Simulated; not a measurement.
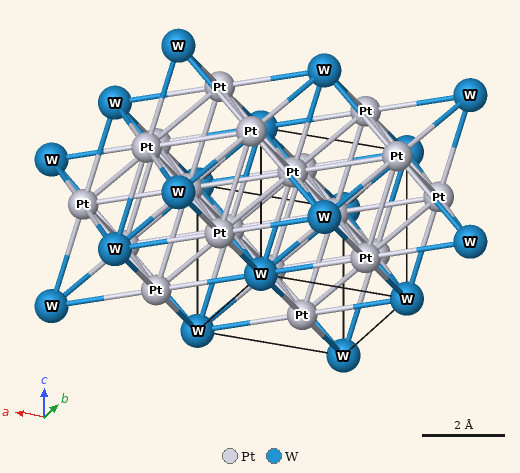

A crystal of Pt₃W (built on the Cu3Au (L1_2)_221 type) (coarse preliminary run), before the relaxation. Style: ball-and-stick. Shown: the cell of the calculation, repeated 2 × 2 × 1 with one cell outlined, from a free direction.

Case: Cu3Au (L1_2) type (Pm-3m, No. 221).

These are results of DFT PBE, scalar-relativistic, plane waves, PAW, not measurements.

Input file:
```yaml
crystal:
  lattice:
    - [3.9225477726, 0.0, 0.0]
    - [0.0, 3.9225477726, 0.0]
    - [0.0, 0.0, 3.9225477726]
  atoms:
    - { symbol: Pt, position: [0.0, 0.5, 0.5] }
    - { symbol: Pt, position: [0.5, 0.0, 0.5] }
    - { symbol: Pt, position: [0.5, 0.5, 0.0] }
    - { symbol: W, position: [0.0, 0.0, 0.0] }
basis:
  ecutwfc: 420
kpoints:
  mp_grid: { grid: [4, 4, 4] }
hamiltonian:
  xc: pbe
scf:
  occupations: { method: gaussian, width: 0.1 }
  lower_state_search: "off"
output:
  forces: true
  stress: true
  eigenvalues: true
relax:
  adjacent_minimum: "off"
  f_tol: 0.04
  max_steps: 70
  cell: { stress_tol: 0.4 }
```

Launched with:
```bash
dft run input.yaml --threads 1 --pin off --max-ram 2560MiB --backend cpu --events-out ev --progress --plain --runs-dir out
```

> What does the optimiser find from here?

The energy falls by 16.0 meV per atom in 2 accepted moves (4 points after the start). All forces vanish by symmetry, so only the cell relaxes. Pressure: 10.19 GPa at the start and −0.11 GPa at the end. The line search rejected the trial step at point 1 of the run. The SCF was repeated once at an unchanged geometry on a basis and grid sized afresh for the cell, which shifted the energy by 0.2 meV per atom at most. The atoms keep their places relative to the cell (all moves are under 0.005 Å). The drawn cell changes as follows: a = b = c 3.923 → 3.968 Å (+1.2 %); the volume changes by +3.5 %. Among the contacts that change: Pt1–W4 2.774 → 2.806 Å, Pt1–Pt2 2.774 → 2.806 Å. The space group stays Pm-3m (No. 221).

History of the run:

```tsv
step	E − E(0), meV/atom	pressure, GPa	volume, Å³/atom	note
0	0.00	10.19	15.088	
1	50.82	-16.64	16.791	rejected
2	-15.39	-1.42	15.693	
3	-15.79	-0.10	15.616	
4	-16.04	-0.11	15.616	same geometry, new basis
```

Final geometry:

```
CELL_PARAMETERS angstrom
3.96776 0.00000 0.00000
0.00000 3.96776 0.00000
0.00000 0.00000 3.96776
ATOMIC_POSITIONS crystal
Pt 0.00000 0.50000 0.50000
Pt 0.50000 0.00000 0.50000
Pt 0.50000 0.50000 0.00000
W 0.00000 0.00000 0.00000
```

After the run, drawn alike:

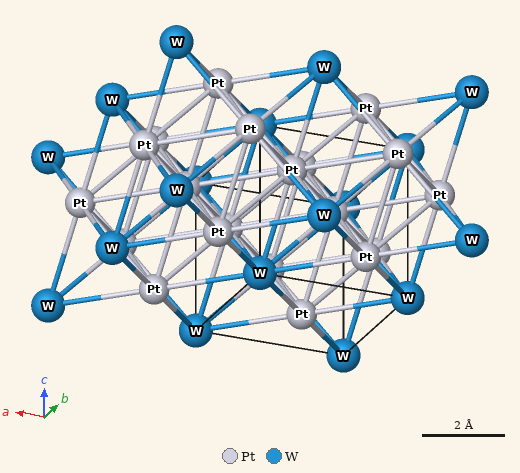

Limits of the set-up: the k-point mesh is coarse for a cell with partly filled bands.

Cost: the PBE cell relaxation behind this (4 atoms in its input) took 3.1 s on one thread of AMD EPYC 9R45 (Zen 5), with a peak memory of 0.38 GiB. The host was shared, so the time is rough. The program was a development build.
